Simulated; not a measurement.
Molecular dynamics of AlHClOF (part 1 of 3)

AlHClOF, computed with RKS PBE/def2-SVP.

It belongs to a series of runs on one base structure; here: dynamics from the start. Figures and captions count atoms from 1; the log counts them from 0 in places.

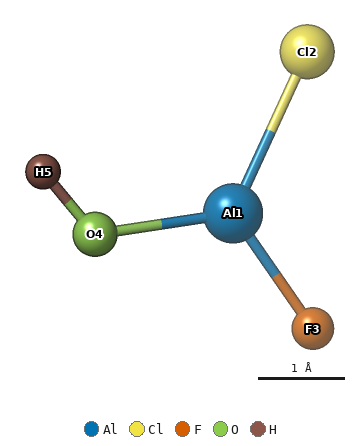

*The structure as given in the input (ball-and-stick view, seen at a tilt; atoms are numbered from 1 in the order of the input). Sticks mark near contacts.*

Summary

```json
{"quantity": "outcome", "value": "finished"}
{"quantity": "mean temperature over the second half", "value": "609 K"}
{"quantity": "trajectory", "value": "150 steps, 75 fs"}
{"quantity": "ensemble", "value": "nve_milne"}
{"quantity": "temperature in the input", "value": "1500.0 K"}
{"quantity": "time step", "value": "0.5 fs"}
{"quantity": "potential energy (last step)", "value": "−23881.3797 eV"}
{"quantity": "mean-field energy (last step)", "value": "−23881.3797 eV"}
{"quantity": "largest force (length of the vector) (last step)", "value": "2.582 eV/Å"}
{"quantity": "hardware", "value": "1 thread of Arm Neoverse V2, 24 GiB of memory available, shared host"}
{"quantity": "wall time", "value": "3.6 min"}
{"quantity": "peak memory", "value": "0.11 GiB"}
```

Notes

So short a trajectory is not equilibrated.

Input file
```yaml
crystal:
  periodic: [false, false, false]
  atoms:
    - { symbol: Al, position_ang: [0.016945, -0.083925, 0.006191] }
    - { symbol: Cl, position_ang: [0.000739, -0.068079, 2.102852] }
    - { symbol: F, position_ang: [1.458318, 0.18534, -0.782927] }
    - { symbol: O, position_ang: [-1.364752, -0.357544, -0.947777] }
    - { symbol: H, position_ang: [-2.24045, -0.522492, -0.564839] }
basis:
  gaussian: { orbitals: def2-SVP }
hamiltonian:
  xc: pbe
md:
  timestep: 0.5
  n_steps: 150
  ensemble: nve_milne
  temperature: 1500.0
  initial_velocities: maxwell_boltzmann
  seed: 602558
  masses: [{ species: H, mass: 2.014 }]
```

Run as:
```bash
dft run input.yaml --threads 1 --pin off --max-ram 2048MiB --backend cpu --events-out ev --progress --plain --runs-dir out
```

The program's output
```
Engine: dft, aarch64-unknown-linux-gnu
Functional definition: PBE
  parameter kappa = 0.804
  parameter beta = 0.06672455060314922
  exchange = pbe_x(kappa = kappa, mu = beta*pi^2/3)
  correlation = pbe_c(beta = beta)
737 factors; their error is unknown
mean field evaluation 1: about -23873.4958 eV, gradient 6.9e1 eV
mean field evaluation 2: about -23811.1073 eV, gradient 1.7e2 eV
mean field evaluation 4: about -23881.0967 eV, gradient 1.8e1 eV
mean field evaluation 8: about -23881.6523 eV, gradient 6.4e-2 eV
mean field evaluation 16: about -23881.6118 eV, gradient 2.8e-5 eV
mean field -23881.61184240 eV, -877.6330476702 hartree, gradient 2.8e-5 eV, S^2 0.000000; 0 other end points of the search recorded, 0 dependent functions left out
the calculation of the forces begins
reference -23881.61187715 eV, -877.6330489473 hartree; 24, 24 occupied and 45, 45 virtual orbitals, 737 factors
md step     0: t =     0.00 fs  T =  1500.0 K  F+E_penalty+E_count = -23881.61184240 eV  E_kin = 0.581670 eV  conserved = -23881.03017240 eV  (25 SCF iters)
these checks for a lower state are left out or cut short: starts, cluster_reference, orbital_swaps, neighbouring_geometries, increment
737 factors; their error is unknown
mean field -23881.61038393 eV, -877.6329940726 hartree, gradient 6.8e-5 eV, S^2 0.000000; 0 other end points of the search recorded, 0 dependent functions left out
the calculation of the forces begins
reference -23881.61041872 eV, -877.6329953510 hartree; 24, 24 occupied and 45, 45 virtual orbitals, 737 factors
md step     1: t =     0.50 fs  T =  1496.2 K  F+E_penalty+E_count = -23881.61038393 eV  E_kin = 0.580210 eV  conserved = -23881.03017415 eV  (25 SCF iters)
[... from here on the SCF iterations and repeated set-up lines of each step are left out, up to the last step ...]
md step     2: t =     1.00 fs  T =  1485.1 K  F+E_penalty+E_count = -23881.60606023 eV  E_kin = 0.575893 eV  conserved = -23881.03016707 eV  (25 SCF iters)
md step     3: t =     1.50 fs  T =  1467.2 K  F+E_penalty+E_count = -23881.59912996 eV  E_kin = 0.568958 eV  conserved = -23881.03017154 eV  (25 SCF iters)
md step     4: t =     2.00 fs  T =  1443.8 K  F+E_penalty+E_count = -23881.59004331 eV  E_kin = 0.559875 eV  conserved = -23881.03016841 eV  (25 SCF iters)
md step     5: t =     2.50 fs  T =  1416.2 K  F+E_penalty+E_count = -23881.57935791 eV  E_kin = 0.549190 eV  conserved = -23881.03016779 eV  (25 SCF iters)
md step     6: t =     3.00 fs  T =  1386.0 K  F+E_penalty+E_count = -23881.56763987 eV  E_kin = 0.537470 eV  conserved = -23881.03017013 eV  (25 SCF iters)
md step     7: t =     3.50 fs  T =  1354.4 K  F+E_penalty+E_count = -23881.55536976 eV  E_kin = 0.525200 eV  conserved = -23881.03016947 eV  (25 SCF iters)
md step     8: t =     4.00 fs  T =  1322.2 K  F+E_penalty+E_count = -23881.54288461 eV  E_kin = 0.512715 eV  conserved = -23881.03016915 eV  (25 SCF iters)
md step     9: t =     4.50 fs  T =  1289.8 K  F+E_penalty+E_count = -23881.53034321 eV  E_kin = 0.500176 eV  conserved = -23881.03016748 eV  (25 SCF iters)
md step    10: t =     5.00 fs  T =  1257.3 K  F+E_penalty+E_count = -23881.51772793 eV  E_kin = 0.487558 eV  conserved = -23881.03016991 eV  (25 SCF iters)
md step    11: t =     5.50 fs  T =  1224.2 K  F+E_penalty+E_count = -23881.50488799 eV  E_kin = 0.474718 eV  conserved = -23881.03016976 eV  (25 SCF iters)
md step    12: t =     6.00 fs  T =  1190.0 K  F+E_penalty+E_count = -23881.49160395 eV  E_kin = 0.461439 eV  conserved = -23881.03016502 eV  (25 SCF iters)
md step    13: t =     6.50 fs  T =  1154.0 K  F+E_penalty+E_count = -23881.47767021 eV  E_kin = 0.447500 eV  conserved = -23881.03016998 eV  (25 SCF iters)
md step    14: t =     7.00 fs  T =  1116.1 K  F+E_penalty+E_count = -23881.46298340 eV  E_kin = 0.432814 eV  conserved = -23881.03016988 eV  (25 SCF iters)
md step    15: t =     7.50 fs  T =  1076.5 K  F+E_penalty+E_count = -23881.44760644 eV  E_kin = 0.417443 eV  conserved = -23881.03016392 eV  (25 SCF iters)
md step    16: t =     8.00 fs  T =  1035.7 K  F+E_penalty+E_count = -23881.43179659 eV  E_kin = 0.401627 eV  conserved = -23881.03016992 eV  (25 SCF iters)
md step    17: t =     8.50 fs  T =   994.9 K  F+E_penalty+E_count = -23881.41598037 eV  E_kin = 0.385810 eV  conserved = -23881.03016988 eV  (25 SCF iters)
md step    18: t =     9.00 fs  T =   955.5 K  F+E_penalty+E_count = -23881.40067477 eV  E_kin = 0.370510 eV  conserved = -23881.03016466 eV  (25 SCF iters)
md step    19: t =     9.50 fs  T =   918.6 K  F+E_penalty+E_count = -23881.38637686 eV  E_kin = 0.356207 eV  conserved = -23881.03016964 eV  (26 SCF iters)
md step    20: t =    10.00 fs  T =   885.2 K  F+E_penalty+E_count = -23881.37344605 eV  E_kin = 0.343276 eV  conserved = -23881.03016958 eV  (25 SCF iters)
md step    21: t =    10.50 fs  T =   855.8 K  F+E_penalty+E_count = -23881.36202793 eV  E_kin = 0.331862 eV  conserved = -23881.03016620 eV  (25 SCF iters)
md step    22: t =    11.00 fs  T =   830.0 K  F+E_penalty+E_count = -23881.35204240 eV  E_kin = 0.321873 eV  conserved = -23881.03016892 eV  (25 SCF iters)
md step    23: t =    11.50 fs  T =   807.3 K  F+E_penalty+E_count = -23881.34323331 eV  E_kin = 0.313064 eV  conserved = -23881.03016884 eV  (25 SCF iters)
md step    24: t =    12.00 fs  T =   786.8 K  F+E_penalty+E_count = -23881.33527270 eV  E_kin = 0.305106 eV  conserved = -23881.03016707 eV  (25 SCF iters)
md step    25: t =    12.50 fs  T =   767.7 K  F+E_penalty+E_count = -23881.32787410 eV  E_kin = 0.297706 eV  conserved = -23881.03016829 eV  (25 SCF iters)
md step    26: t =    13.00 fs  T =   749.7 K  F+E_penalty+E_count = -23881.32087974 eV  E_kin = 0.290711 eV  conserved = -23881.03016848 eV  (25 SCF iters)
md step    27: t =    13.50 fs  T =   732.7 K  F+E_penalty+E_count = -23881.31430444 eV  E_kin = 0.284137 eV  conserved = -23881.03016711 eV  (25 SCF iters)
md step    28: t =    14.00 fs  T =   717.3 K  F+E_penalty+E_count = -23881.30832362 eV  E_kin = 0.278155 eV  conserved = -23881.03016887 eV  (25 SCF iters)
md step    29: t =    14.50 fs  T =   704.1 K  F+E_penalty+E_count = -23881.30322208 eV  E_kin = 0.273053 eV  conserved = -23881.03016914 eV  (25 SCF iters)
md step    30: t =    15.00 fs  T =   694.1 K  F+E_penalty+E_count = -23881.29931768 eV  E_kin = 0.269151 eV  conserved = -23881.03016646 eV  (25 SCF iters)
md step    31: t =    15.50 fs  T =   687.8 K  F+E_penalty+E_count = -23881.29687687 eV  E_kin = 0.266707 eV  conserved = -23881.03016997 eV  (25 SCF iters)
md step    32: t =    16.00 fs  T =   685.6 K  F+E_penalty+E_count = -23881.29605044 eV  E_kin = 0.265881 eV  conserved = -23881.03016986 eV  (25 SCF iters)
md step    33: t =    16.50 fs  T =   687.7 K  F+E_penalty+E_count = -23881.29682484 eV  E_kin = 0.266660 eV  conserved = -23881.03016485 eV  (25 SCF iters)
md step    34: t =    17.00 fs  T =   693.3 K  F+E_penalty+E_count = -23881.29900458 eV  E_kin = 0.268834 eV  conserved = -23881.03017101 eV  (25 SCF iters)
md step    35: t =    17.50 fs  T =   701.6 K  F+E_penalty+E_count = -23881.30223421 eV  E_kin = 0.272064 eV  conserved = -23881.03017049 eV  (25 SCF iters)
md step    36: t =    18.00 fs  T =   711.4 K  F+E_penalty+E_count = -23881.30604123 eV  E_kin = 0.275878 eV  conserved = -23881.03016333 eV  (25 SCF iters)
md step    37: t =    18.50 fs  T =   721.4 K  F+E_penalty+E_count = -23881.30990845 eV  E_kin = 0.279737 eV  conserved = -23881.03017173 eV  (25 SCF iters)
md step    38: t =    19.00 fs  T =   730.3 K  F+E_penalty+E_count = -23881.31336222 eV  E_kin = 0.283191 eV  conserved = -23881.03017089 eV  (25 SCF iters)
md step    39: t =    19.50 fs  T =   737.2 K  F+E_penalty+E_count = -23881.31605031 eV  E_kin = 0.285888 eV  conserved = -23881.03016276 eV  (25 SCF iters)
md step    40: t =    20.00 fs  T =   741.7 K  F+E_penalty+E_count = -23881.31780432 eV  E_kin = 0.287632 eV  conserved = -23881.03017204 eV  (26 SCF iters)
md step    41: t =    20.50 fs  T =   743.9 K  F+E_penalty+E_count = -23881.31865444 eV  E_kin = 0.288484 eV  conserved = -23881.03017082 eV  (25 SCF iters)
md step    42: t =    21.00 fs  T =   744.3 K  F+E_penalty+E_count = -23881.31879206 eV  E_kin = 0.288629 eV  conserved = -23881.03016342 eV  (25 SCF iters)
md step    43: t =    21.50 fs  T =   743.5 K  F+E_penalty+E_count = -23881.31848509 eV  E_kin = 0.288313 eV  conserved = -23881.03017165 eV  (25 SCF iters)
md step    44: t =    22.00 fs  T =   742.1 K  F+E_penalty+E_count = -23881.31796086 eV  E_kin = 0.287790 eV  conserved = -23881.03017079 eV  (25 SCF iters)
md step    45: t =    22.50 fs  T =   740.5 K  F+E_penalty+E_count = -23881.31730423 eV  E_kin = 0.287139 eV  conserved = -23881.03016497 eV  (25 SCF iters)
md step    46: t =    23.00 fs  T =   738.1 K  F+E_penalty+E_count = -23881.31640288 eV  E_kin = 0.286232 eV  conserved = -23881.03017075 eV  (25 SCF iters)
md step    47: t =    23.50 fs  T =   734.4 K  F+E_penalty+E_count = -23881.31495656 eV  E_kin = 0.284786 eV  conserved = -23881.03017048 eV  (25 SCF iters)
md step    48: t =    24.00 fs  T =   728.2 K  F+E_penalty+E_count = -23881.31256031 eV  E_kin = 0.282394 eV  conserved = -23881.03016615 eV  (25 SCF iters)
md step    49: t =    24.50 fs  T =   718.6 K  F+E_penalty+E_count = -23881.30882462 eV  E_kin = 0.278655 eV  conserved = -23881.03016987 eV  (25 SCF iters)
md step    50: t =    25.00 fs  T =   704.8 K  F+E_penalty+E_count = -23881.30349126 eV  E_kin = 0.273321 eV  conserved = -23881.03017000 eV  (25 SCF iters)
md step    51: t =    25.50 fs  T =   686.9 K  F+E_penalty+E_count = -23881.29651808 eV  E_kin = 0.266352 eV  conserved = -23881.03016649 eV  (25 SCF iters)
md step    52: t =    26.00 fs  T =   665.2 K  F+E_penalty+E_count = -23881.28810414 eV  E_kin = 0.257934 eV  conserved = -23881.03016998 eV  (25 SCF iters)
md step    53: t =    26.50 fs  T =   640.8 K  F+E_penalty+E_count = -23881.27866027 eV  E_kin = 0.248490 eV  conserved = -23881.03017010 eV  (25 SCF iters)
md step    54: t =    27.00 fs  T =   615.2 K  F+E_penalty+E_count = -23881.26873614 eV  E_kin = 0.238570 eV  conserved = -23881.03016634 eV  (25 SCF iters)
md step    55: t =    27.50 fs  T =   589.9 K  F+E_penalty+E_count = -23881.25892354 eV  E_kin = 0.228752 eV  conserved = -23881.03017116 eV  (25 SCF iters)
md step    56: t =    28.00 fs  T =   566.3 K  F+E_penalty+E_count = -23881.24976550 eV  E_kin = 0.219595 eV  conserved = -23881.03017048 eV  (25 SCF iters)
md step    57: t =    28.50 fs  T =   545.4 K  F+E_penalty+E_count = -23881.24167497 eV  E_kin = 0.211510 eV  conserved = -23881.03016536 eV  (25 SCF iters)
md step    58: t =    29.00 fs  T =   527.9 K  F+E_penalty+E_count = -23881.23488476 eV  E_kin = 0.204712 eV  conserved = -23881.03017232 eV  (25 SCF iters)
md step    59: t =    29.50 fs  T =   513.9 K  F+E_penalty+E_count = -23881.22943794 eV  E_kin = 0.199267 eV  conserved = -23881.03017046 eV  (25 SCF iters)
md step    60: t =    30.00 fs  T =   503.0 K  F+E_penalty+E_count = -23881.22520849 eV  E_kin = 0.195044 eV  conserved = -23881.03016409 eV  (25 SCF iters)
md step    61: t =    30.50 fs  T =   494.6 K  F+E_penalty+E_count = -23881.22196141 eV  E_kin = 0.191788 eV  conserved = -23881.03017296 eV  (26 SCF iters)
md step    62: t =    31.00 fs  T =   488.1 K  F+E_penalty+E_count = -23881.21944013 eV  E_kin = 0.189270 eV  conserved = -23881.03017009 eV  (25 SCF iters)
md step    63: t =    31.50 fs  T =   483.0 K  F+E_penalty+E_count = -23881.21745741 eV  E_kin = 0.187294 eV  conserved = -23881.03016327 eV  (25 SCF iters)
md step    64: t =    32.00 fs  T =   479.1 K  F+E_penalty+E_count = -23881.21597651 eV  E_kin = 0.185804 eV  conserved = -23881.03017300 eV  (25 SCF iters)
md step    65: t =    32.50 fs  T =   477.0 K  F+E_penalty+E_count = -23881.21514905 eV  E_kin = 0.184979 eV  conserved = -23881.03016989 eV  (25 SCF iters)
md step    66: t =    33.00 fs  T =   477.4 K  F+E_penalty+E_count = -23881.21529281 eV  E_kin = 0.185129 eV  conserved = -23881.03016372 eV  (25 SCF iters)
md step    67: t =    33.50 fs  T =   481.3 K  F+E_penalty+E_count = -23881.21680566 eV  E_kin = 0.186633 eV  conserved = -23881.03017259 eV  (25 SCF iters)
md step    68: t =    34.00 fs  T =   489.6 K  F+E_penalty+E_count = -23881.22003076 eV  E_kin = 0.189861 eV  conserved = -23881.03017022 eV  (25 SCF iters)
md step    69: t =    34.50 fs  T =   502.8 K  F+E_penalty+E_count = -23881.22512432 eV  E_kin = 0.194959 eV  conserved = -23881.03016512 eV  (25 SCF iters)
md step    70: t =    35.00 fs  T =   520.4 K  F+E_penalty+E_count = -23881.23196881 eV  E_kin = 0.201797 eV  conserved = -23881.03017170 eV  (25 SCF iters)
md step    71: t =    35.50 fs  T =   541.5 K  F+E_penalty+E_count = -23881.24016545 eV  E_kin = 0.209995 eV  conserved = -23881.03017016 eV  (25 SCF iters)
md step    72: t =    36.00 fs  T =   564.6 K  F+E_penalty+E_count = -23881.24912151 eV  E_kin = 0.218956 eV  conserved = -23881.03016592 eV  (25 SCF iters)
md step    73: t =    36.50 fs  T =   588.0 K  F+E_penalty+E_count = -23881.25819097 eV  E_kin = 0.228020 eV  conserved = -23881.03017053 eV  (25 SCF iters)
md step    74: t =    37.00 fs  T =   610.3 K  F+E_penalty+E_count = -23881.26682187 eV  E_kin = 0.236652 eV  conserved = -23881.03016982 eV  (25 SCF iters)
md step    75: t =    37.50 fs  T =   630.5 K  F+E_penalty+E_count = -23881.27466642 eV  E_kin = 0.244500 eV  conserved = -23881.03016622 eV  (25 SCF iters)
md step    76: t =    38.00 fs  T =   648.4 K  F+E_penalty+E_count = -23881.28161982 eV  E_kin = 0.251449 eV  conserved = -23881.03017059 eV  (25 SCF iters)
md step    77: t =    38.50 fs  T =   664.3 K  F+E_penalty+E_count = -23881.28778942 eV  E_kin = 0.257620 eV  conserved = -23881.03016989 eV  (25 SCF iters)
md step    78: t =    39.00 fs  T =   678.8 K  F+E_penalty+E_count = -23881.29340985 eV  E_kin = 0.263244 eV  conserved = -23881.03016614 eV  (25 SCF iters)
md step    79: t =    39.50 fs  T =   692.6 K  F+E_penalty+E_count = -23881.29873498 eV  E_kin = 0.268563 eV  conserved = -23881.03017158 eV  (25 SCF iters)
md step    80: t =    40.00 fs  T =   706.0 K  F+E_penalty+E_count = -23881.30393510 eV  E_kin = 0.273765 eV  conserved = -23881.03016973 eV  (25 SCF iters)
md step    81: t =    40.50 fs  T =   719.1 K  F+E_penalty+E_count = -23881.30901694 eV  E_kin = 0.278851 eV  conserved = -23881.03016562 eV  (25 SCF iters)
md step    82: t =    41.00 fs  T =   731.4 K  F+E_penalty+E_count = -23881.31378773 eV  E_kin = 0.283615 eV  conserved = -23881.03017265 eV  (26 SCF iters)
md step    83: t =    41.50 fs  T =   741.9 K  F+E_penalty+E_count = -23881.31786862 eV  E_kin = 0.287699 eV  conserved = -23881.03016922 eV  (25 SCF iters)
md step    84: t =    42.00 fs  T =   749.4 K  F+E_penalty+E_count = -23881.32074944 eV  E_kin = 0.290585 eV  conserved = -23881.03016468 eV  (25 SCF iters)
md step    85: t =    42.50 fs  T =   752.3 K  F+E_penalty+E_count = -23881.32188622 eV  E_kin = 0.291713 eV  conserved = -23881.03017307 eV  (25 SCF iters)
md step    86: t =    43.00 fs  T =   749.5 K  F+E_penalty+E_count = -23881.32081892 eV  E_kin = 0.290650 eV  conserved = -23881.03016866 eV  (25 SCF iters)
md step    87: t =    43.50 fs  T =   740.4 K  F+E_penalty+E_count = -23881.31728147 eV  E_kin = 0.287117 eV  conserved = -23881.03016422 eV  (25 SCF iters)
md step    88: t =    44.00 fs  T =   724.9 K  F+E_penalty+E_count = -23881.31127941 eV  E_kin = 0.281106 eV  conserved = -23881.03017310 eV  (25 SCF iters)
```
